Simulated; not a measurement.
# Structure: 1T-MnSe₂ 3 layers

1T-MnSe₂ 3 layers; a = 3.440 Å in the plane. This is the relaxed structure, by PBE with D3(BJ) dispersion.

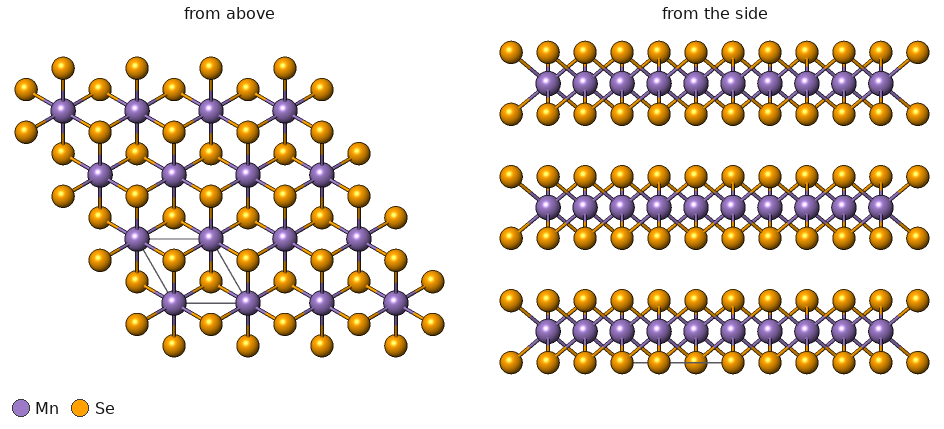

Three layers lie on one another. The gap between them, from the highest nuclei of one to the lowest of the next, measures 2.90 Å, and no bonds cross it. The closest atoms on its two sides are 3.51 Å apart. Around each Mn lie six Se, at the corners of an octahedron, 2.45–2.46 Å away. Seen from above, the upper and lower neighbours of Mn show at different places, turned by about 60°, which tells the octahedron from a prism.

Run time: 8.4 min on 4 threads of Arm Neoverse N1, shared host (cell relaxation, PBE-D3(BJ), spin-polarised, MnSe2, 9 atoms, k-mesh 12×12×1, cutoff 420 eV).
